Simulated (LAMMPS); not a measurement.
# Quenching a melt: 58ZnO–42GeO₂ (mol %) glass

104 atoms are held at 4000 K as a melt and then, over the shaded 18.5 ps, cooled to 300 K at 200 K/ps at fixed volume, with the pair potential of Pedone and co-workers (2006) in LAMMPS; after 10 ps more at zero pressure the cell has 4.52 g/cm³. Dots are single snapshots, and so few atoms make the temperature jump about.

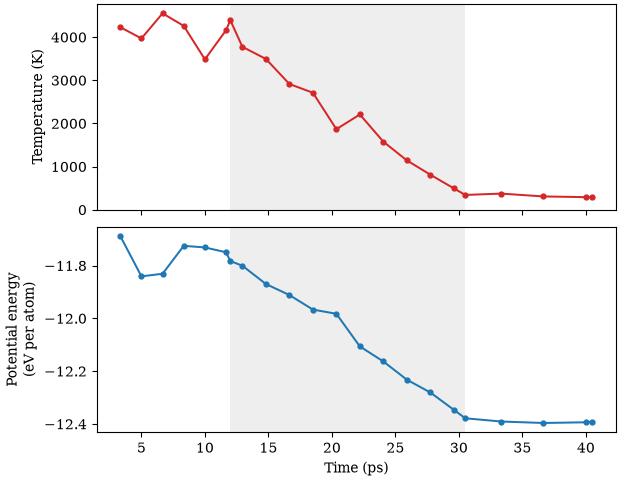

From the melt to the end the potential energy falls by 0.62 eV per atom. Atoms that swing about fixed places lose 3/2 k_B of it for each kelvin, 0.50 eV from the mean 4137 K of the melt to 299 K; the other 0.12 eV goes with the change of structure, and with the wider swings of a melt. 200 K/ps is 2 × 10¹⁴ K/s, far faster than bulk samples can be quenched.

Values given without a source come from calculations.

Run time: 10 s on 1 thread of Intel Xeon Platinum 8375C at 2.90GHz (Ice Lake), shared host (LAMMPS, preparing the cell, Zn25Ge18O61, 104 atoms).
